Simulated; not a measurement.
**Geometry relaxation, with input and output: Sc3AlN4 (part 1 of 2)**

The run: geometry relaxation of Sc3AlN4 (P-43m, 8 atoms in the cell). Method and program: DFT PBE, scalar-relativistic, plane waves, PAW, no spin polarisation.

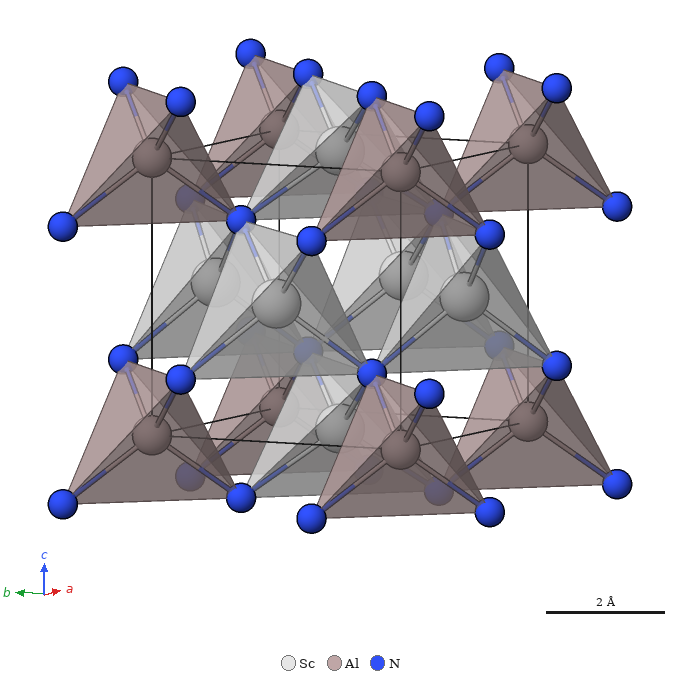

Figure 1. The starting structure (polyhedral view of the cell of the calculation, seen at an oblique angle; polyhedra are completed across the faces of the cell).

Results in brief:

```tsv
quantity	value
outcome	converged
space group (tolerance 0.01 Å)	P-43m (215)
electrons treated	56
free energy	−8492.6955 eV
Fermi energy	9.220 eV
gap on the k-point mesh	2.45 eV
pressure	−0.01 GPa
final volume	108.47 Å³
largest force (length of the vector) at the end	0.002 eV/Å
final cell	a = 4.769 Å, b = 4.769 Å, c = 4.769 Å, α = 90.00°, β = 90.00°, γ = 90.00°
hardware	4 threads of AMD EPYC (Zen 5), 64 GiB of memory available, shared host
wall time	3.6 s (CPU time 13 s)
peak memory	0.5 GiB
```

Input file:
```yaml
crystal:
  lattice:
    - [4.7730908456, 0.0, 0.0]
    - [0.0, 4.7730908456, 0.0]
    - [0.0, 0.0, 4.7730908456]
  atoms:
    - { symbol: Sc, position: [0.5, 0.5, 0.0] }
    - { symbol: Sc, position: [0.5, 0.0, 0.5] }
    - { symbol: Sc, position: [0.0, 0.5, 0.5] }
    - { symbol: Al, position: [0.0, 0.0, 0.0] }
    - { symbol: "N", position: [0.763012391, 0.763012391, 0.236987609] }
    - { symbol: "N", position: [0.763012391, 0.236987609, 0.763012391] }
    - { symbol: "N", position: [0.236987609, 0.763012391, 0.763012391] }
    - { symbol: "N", position: [0.236987609, 0.236987609, 0.236987609] }
basis:
  ecutwfc: 420
kpoints:
  mp_grid: { grid: [6, 6, 6] }
hamiltonian:
  xc: pbe
scf:
  occupations: { method: gaussian, width: 0.02 }
output:
  forces: true
  stress: true
  eigenvalues: true
relax:
  adjacent_minimum: "off"
  f_tol: 0.005
  max_steps: 80
  cell: { stress_tol: 0.05 }
```

Command:
```bash
dft run input.yaml --threads 4 --pin off --max-ram 12288MiB --backend cpu --events-out ev --progress --plain --runs-dir out
```

Log:
```
Engine: dft, x86_64-unknown-linux-gnu
Pseudopotentials: kind: paw
Pseudopotential: Sc, paw, valence charge 11, recommended cutoff 420 eV (normal), Sc.paw
Pseudopotential: Al, paw, valence charge 3, recommended cutoff 420 eV (normal), Al.paw
Pseudopotential: N, paw, valence charge 5, recommended cutoff 420 eV (normal), N.paw
Functional definition: PBE
  parameter kappa = 0.804
  parameter beta = 0.06672455060314922
  exchange = pbe_x(kappa = kappa, mu = beta*pi^2/3)
  correlation = pbe_c(beta = beta)
Crystal: 8 atoms, lattice volume = 108.742 Å³
Basis set: ecut = 420 eV, 2103 PW (Γ), exchange–correlation on 64×64×64 points (8 copies of the dense FFT grid, shifted against one another)
Bands: 36, of which v1, the nominal top of the filled ones, is band 28 counted from 1 (27 counted from 0)
Symmetry: 24 space group operations
Space group: P-43m (ITA 215), of the structure as read, at distance tolerance 4.8e-5 Å
k-points: 20 of 216 (time reversal used)
Non-local potential: Sc, projectors of the file, l = 0: 3, l = 1: 2, l = 2: 3, l = 3: 1
Non-local potential: Al, projectors of the file, l = 0: 2, l = 1: 2, l = 2: 1
Non-local potential: N, projectors of the file, l = 0: 2, l = 1: 2, l = 2: 1
PAW form: soft (Blöchl's): semilocal exchange-correlation on the pseudo side does not see the compensation charge
PAW one-centre angular grid: Sc, 590 points (default); XC on 64 Gauss nodes
PAW one-centre angular grid: Al, 110 points (default); XC on 64 Gauss nodes
PAW one-centre angular grid: N, 110 points (default); XC on 64 Gauss nodes
Initial density: superposition of atomic densities (neutral atoms: chi_scale 0, normalization atom), corrected by the library's trained network
Initial wavefunctions: pseudopotential atomic-orbital guess
Functional: x = pbe(κ = 0.804, μ = 0.2195149727645171), c = pbe(β = 0.06672455060314922)
SCF iter   1: F=—  HF=-8492.701660 eV  |F-HF|=—  |Δ(HF+E_count)|=         —  Δρ=4.69e-3  dr2=3.75e-2  ethr=1.77e-3  ⟨swp⟩=6.0  Hψ=3037  notcnv=0
preconditioner: auto → Resta (q_TF=auto, 2.443 Å⁻¹)  ε∞=6.7  [insulator: Δε(μ)=2.490 eV  Ē_g=8.451 eV  σ=0.020 eV  W_gap=1.00  n_scr=26 (ndim 8)  ℏωp=20.1 eV  f_vac=0.000  D(μ)=0.00/eV (n_scr^D=0)  ε∞_Penn≈6.7]
SCF iter   2: F=—  HF=-8492.694750 eV  |F-HF|=—  |Δ(HF+E_count)|=   6.91e-3  Δρ=2.05e-3  dr2=3.90e-3  ethr=6.70e-5  ⟨swp⟩=2.2  Hψ=1175  notcnv=0  defer=71
SCF iter   3: F=—  HF=-8492.694461 eV  |F-HF|=—  |Δ(HF+E_count)|=   2.89e-4  Δρ=9.30e-4  dr2=1.35e-3  ethr=6.97e-6  ⟨swp⟩=2.0  Hψ=960  notcnv=0  defer=71
SCF iter   4: F=—  HF=-8492.694492 eV  |F-HF|=—  |Δ(HF+E_count)|=   3.11e-5  Δρ=2.32e-4  dr2=9.01e-5  ethr=2.42e-6  ⟨swp⟩=2.0  Hψ=889  notcnv=0  defer=71
SCF iter   5: F=—  HF=-8492.694845 eV  |F-HF|=—  |Δ(HF+E_count)|=   3.52e-4  Δρ=5.16e-5  dr2=5.55e-6  ethr=1.61e-7  ⟨swp⟩=2.2  Hψ=910  notcnv=0  defer=71
SCF iter   6: F=—  HF=-8492.694846 eV  |F-HF|=—  |Δ(HF+E_count)|=   9.04e-7  Δρ=1.33e-5  dr2=1.90e-7  ethr=9.90e-9  ⟨swp⟩=2.2  Hψ=978  notcnv=0  defer=71
SCF iter   7: F=-8492.694846 eV  HF=-8492.694846 eV  |F-HF|=8.79e-10  |Δ(HF+E_count)|=   9.00e-8  Δρ=2.96e-6  dr2=1.16e-8  ethr=1.79e-10  ⟨swp⟩=9.1  Hψ=2714  notcnv=0
SCF 1 converged in 7 iterations: F = -8492.694846 eV  dr2 = 1.16e-8
  greatest PAW one-centre occupation: 0.998 electrons in one spin orbital (limit 2), on the Sc atom at site 2 (counted from 0), in its partial waves of l = 0
relax step   1: F+E_penalty+E_count = -8492.69484582 eV  Δ(F+E_penalty+E_count) = +0.000e0 eV  max|allowed force component| = 8.398e-3 eV/Å  Δτ_max = 0.0000 Å  P = -0.381 GPa  Ω = 108.742 Å³  (7 SCF iters, dr2 threshold 1.00e-7 eV, accepted)
Crystal: 8 atoms, lattice volume = 108.508 Å³
Initial density: handed on by an earlier stage of this run
Initial wavefunctions: those handed on with the density
iter 1 solved again at ethr=3.28e-7 eV; its pass at ethr=3.10e-3 eV (dr2=1.83e-4 eV) is discarded
SCF iter   1: F=—  HF=-8492.695415 eV  |F-HF|=—  |Δ(HF+E_count)|=         —  Δρ=3.43e-4  dr2=1.77e-4  ethr=3.28e-7  ⟨swp⟩=2.3  Hψ=3634  notcnv=0
preconditioner: auto → Resta (q_TF=auto, 2.443 Å⁻¹)  ε∞=6.8  [insulator: Δε(μ)=2.453 eV  Ē_g=8.395 eV  σ=0.020 eV  W_gap=1.00  n_scr=26 (ndim 8)  ℏωp=20.2 eV  f_vac=0.000  D(μ)=0.00/eV (n_scr^D=0)  ε∞_Penn≈6.8]
SCF iter   2: F=—  HF=-8492.695689 eV  |F-HF|=—  |Δ(HF+E_count)|=   2.75e-4  Δρ=1.18e-4  dr2=3.25e-5  ethr=3.17e-7  ⟨swp⟩=2.0  Hψ=1033  notcnv=0
SCF iter   3: F=—  HF=-8492.695683 eV  |F-HF|=—  |Δ(HF+E_count)|=   6.00e-6  Δρ=6.18e-5  dr2=6.89e-6  ethr=5.81e-8  ⟨swp⟩=2.0  Hψ=953  notcnv=0
SCF iter   4: F=—  HF=-8492.695683 eV  |F-HF|=—  |Δ(HF+E_count)|=   8.81e-7  Δρ=2.20e-5  dr2=4.60e-7  ethr=1.23e-8  ⟨swp⟩=2.0  Hψ=956  notcnv=0
SCF iter   5: F=-8492.695683 eV  HF=-8492.695683 eV  |F-HF|=1.27e-8  |Δ(HF+E_count)|=   2.52e-7  Δρ=4.05e-6  dr2=2.40e-8  ethr=6.47e-10  ⟨swp⟩=5.2  Hψ=2576  notcnv=0
SCF 2 converged in 5 iterations: F = -8492.695683 eV  dr2 = 2.40e-8
  greatest PAW one-centre occupation: 0.998 electrons in one spin orbital (limit 2), on the Sc atom at site 0 (counted from 0), in its partial waves of l = 0
relax step   2: F+E_penalty+E_count = -8492.69568280 eV  Δ(F+E_penalty+E_count) = -8.370e-4 eV  max|allowed force component| = 2.213e-3 eV/Å  Δτ_max = 0.0008 Å  P = -0.043 GPa  Ω = 108.508 Å³  energy of the carried Pulay correction = +5.099e-4 eV  (5 SCF iters, dr2 threshold 3.62e-7 eV, accepted)
Initial wavefunctions: pseudopotential atomic-orbital guess (no wavefunctions were taken with the density)
iter 1 solved again at ethr=5.06e-8 eV; its pass at ethr=3.10e-3 eV (dr2=2.83e-5 eV) is discarded
SCF iter   1: F=—  HF=-8492.695063 eV  |F-HF|=—  |Δ(HF+E_count)|=         —  Δρ=8.28e-6  dr2=4.34e-8  ethr=5.06e-8  ⟨swp⟩=3.0  Hψ=4670  notcnv=0
preconditioner: auto → Resta (q_TF=auto, 2.443 Å⁻¹)  ε∞=6.8  [insulator: Δε(μ)=2.450 eV  Ē_g=8.394 eV  σ=0.020 eV  W_gap=1.00  n_scr=26 (ndim 8)  ℏωp=20.2 eV  f_vac=0.000  D(μ)=0.00/eV (n_scr^D=0)  ε∞_Penn≈6.8]
SCF iter   2: F=—  HF=-8492.695383 eV  |F-HF|=—  |Δ(HF+E_count)|=   3.19e-4  Δρ=4.11e-6  dr2=1.17e-8  ethr=7.75e-11  ⟨swp⟩=2.1  Hψ=1282  notcnv=0
SCF iter   3: F=—  HF=-8492.695383 eV  |F-HF|=—  |Δ(HF+E_count)|=   1.24e-8  Δρ=1.93e-6  dr2=2.95e-9  ethr=2.10e-11  ⟨swp⟩=2.0  Hψ=960  notcnv=0
SCF iter   4: F=—  HF=-8492.695383 eV  |F-HF|=—  |Δ(HF+E_count)|=   3.92e-9  Δρ=8.07e-7  dr2=9.25e-10  ethr=5.27e-12  ⟨swp⟩=2.0  Hψ=1040  notcnv=0
SCF iter   5: F=—  HF=-8492.695383 eV  |F-HF|=—  |Δ(HF+E_count)|=  8.55e-11  Δρ=4.41e-7  dr2=1.30e-10  ethr=1.65e-12  ⟨swp⟩=2.0  Hψ=1000  notcnv=0
SCF iter   6: F=-8492.695383 eV  HF=-8492.695383 eV  |F-HF|=1.82e-12  |Δ(HF+E_count)|=  6.18e-11  Δρ=8.30e-8  dr2=5.55e-12  ethr=1.00e-12  ⟨swp⟩=4.2  Hψ=2165  notcnv=0
SCF 3 converged in 6 iterations: F = -8492.695383 eV  dr2 = 5.55e-12
relax step   3: F+E_penalty+E_count = -8492.69538252 eV  Δ(F+E_penalty+E_count) = +3.003e-4 eV  max|allowed force component| = 2.172e-3 eV/Å  Δτ_max = 0.0000 Å  P = -0.050 GPa  Ω = 108.508 Å³  stress off target by 5.02e-2 GPa  SCF on the basis re-selected at this cell (its energy is not comparable with the rows above)  (6 SCF iters)
basis re-selected at this cell: Δ(F+E_penalty+E_count) = +3.003e-4 eV, ΔP = -0.007 GPa vs the last step (what re-selecting the basis moved, of the pressure what is left beyond the Pulay correction that the steps carried, after the strain that the cell walked since its last selection, with what the two solves' SCF thresholds leave and, on support functions, any second-order correction that the steps lacked; it is no measure of the basis error at this ecutwfc). This SCF's stress stands 5.02e-2 GPa from its target on what of the cell is left free (relax.cell.stress_tol is 5.00e-2 GPa) and its largest allowed force component is 2.17e-3 eV/Å (relax.f_tol is 5.00e-3 eV/Å): not within both, so this SCF does not close the relaxation
Crystal: 8 atoms, lattice volume = 108.475 Å³
iter 1 solved again at ethr=7.98e-9 eV; its pass at ethr=3.10e-3 eV (dr2=4.47e-6 eV) is discarded
SCF iter   1: F=—  HF=-8492.695148 eV  |F-HF|=—  |Δ(HF+E_count)|=         —  Δρ=5.63e-5  dr2=4.21e-6  ethr=7.98e-9  ⟨swp⟩=1.1  Hψ=3101  notcnv=0
preconditioner: auto → Resta (q_TF=auto, 2.444 Å⁻¹)  ε∞=6.8  [insulator: Δε(μ)=2.451 eV  Ē_g=8.396 eV  σ=0.020 eV  W_gap=1.00  n_scr=26 (ndim 8)  ℏωp=20.2 eV  f_vac=0.000  D(μ)=0.00/eV (n_scr^D=0)  ε∞_Penn≈6.8]
SCF iter   2: F=—  HF=-8492.695462 eV  |F-HF|=—  |Δ(HF+E_count)|=   3.13e-4  Δρ=1.79e-5  dr2=3.57e-7  ethr=7.52e-9  ⟨swp⟩=2.0  Hψ=1035  notcnv=0
SCF iter   3: F=—  HF=-8492.695462 eV  |F-HF|=—  |Δ(HF+E_count)|=   4.83e-8  Δρ=8.68e-6  dr2=1.06e-7  ethr=6.37e-10  ⟨swp⟩=2.0  Hψ=924  notcnv=0
SCF iter   4: F=—  HF=-8492.695462 eV  |F-HF|=—  |Δ(HF+E_count)|=   2.52e-9  Δρ=3.97e-6  dr2=2.47e-8  ethr=1.88e-10  ⟨swp⟩=1.0  Hψ=720  notcnv=0
SCF iter   5: F=-8492.695462 eV  HF=-8492.695462 eV  |F-HF|=1.80e-10  |Δ(HF+E_count)|=   1.68e-9  Δρ=8.45e-7  dr2=1.24e-9  ethr=1.12e-11  ⟨swp⟩=4.0  Hψ=2120  notcnv=0
SCF 4 converged in 5 iterations: F = -8492.695462 eV  dr2 = 1.24e-9
  greatest PAW one-centre occupation: 0.998 electrons in one spin orbital (limit 2), on the Sc atom at site 1 (counted from 0), in its partial waves of l = 0
relax step   4: F+E_penalty+E_count = -8492.69546158 eV  Δ(F+E_penalty+E_count) = -7.906e-5 eV  max|allowed force component| = 1.204e-3 eV/Å  Δτ_max = 0.0001 Å  P = -0.005 GPa  Ω = 108.475 Å³  energy of the carried Pulay correction = +7.202e-5 eV  (5 SCF iters, dr2 threshold 6.30e-9 eV, accepted)
iter 1 solved again at ethr=5.07e-8 eV; its pass at ethr=3.10e-3 eV (dr2=2.84e-5 eV) is discarded
SCF iter   1: F=—  HF=-8492.695149 eV  |F-HF|=—  |Δ(HF+E_count)|=         —  Δρ=3.00e-6  dr2=9.47e-9  ethr=5.07e-8  ⟨swp⟩=3.0  Hψ=4670  notcnv=0
SCF iter   2: F=—  HF=-8492.695462 eV  |F-HF|=—  |Δ(HF+E_count)|=   3.12e-4  Δρ=1.48e-6  dr2=2.03e-9  ethr=1.69e-11  ⟨swp⟩=3.1  Hψ=1425  notcnv=0
SCF iter   3: F=—  HF=-8492.695462 eV  |F-HF|=—  |Δ(HF+E_count)|=  1.95e-10  Δρ=8.59e-7  dr2=7.44e-10  ethr=3.62e-12  ⟨swp⟩=2.1  Hψ=1022  notcnv=0
SCF iter   4: F=—  HF=-8492.695462 eV  |F-HF|=—  |Δ(HF+E_count)|=  1.06e-10  Δρ=3.08e-7  dr2=1.28e-10  ethr=1.33e-12  ⟨swp⟩=2.5  Hψ=1142  notcnv=0
SCF iter   5: F=-8492.695462 eV  HF=-8492.695462 eV  |F-HF|=9.09e-12  |Δ(HF+E_count)|=  2.18e-11  Δρ=1.91e-7  dr2=2.58e-11  ethr=1.00e-12  ⟨swp⟩=4.5  Hψ=2265  notcnv=0
SCF 5 converged in 5 iterations: F = -8492.695462 eV  dr2 = 2.58e-11
relax step   5: F+E_penalty+E_count = -8492.69546158 eV  Δ(F+E_penalty+E_count) = -2.274e-10 eV  max|allowed force component| = 1.199e-3 eV/Å  Δτ_max = 0.0000 Å  P = -0.005 GPa  Ω = 108.475 Å³  stress off target by 5.07e-3 GPa  SCF on the basis re-selected at this cell (its energy is not comparable with the rows above)  (5 SCF iters)
```

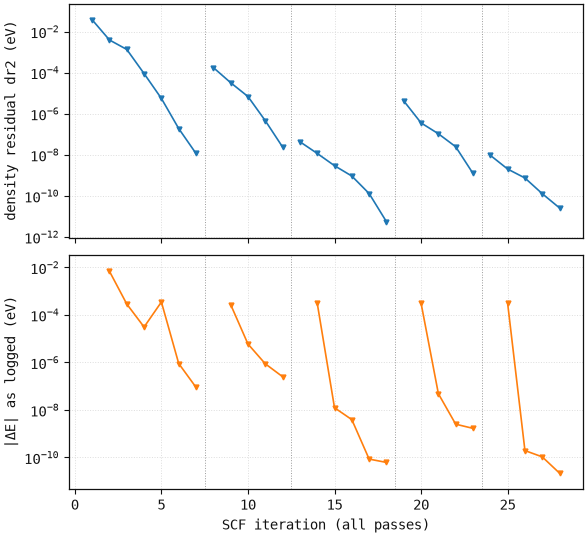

Figure 2. Convergence of the self-consistent field: density residual dr2 and size of the energy change against the SCF iteration. The dotted lines part the SCF passes of the relaxation: geometry steps, rejected trials and re-solves on a re-selected basis. The 5 passes take 5 to 7 iterations each, 28 in all.
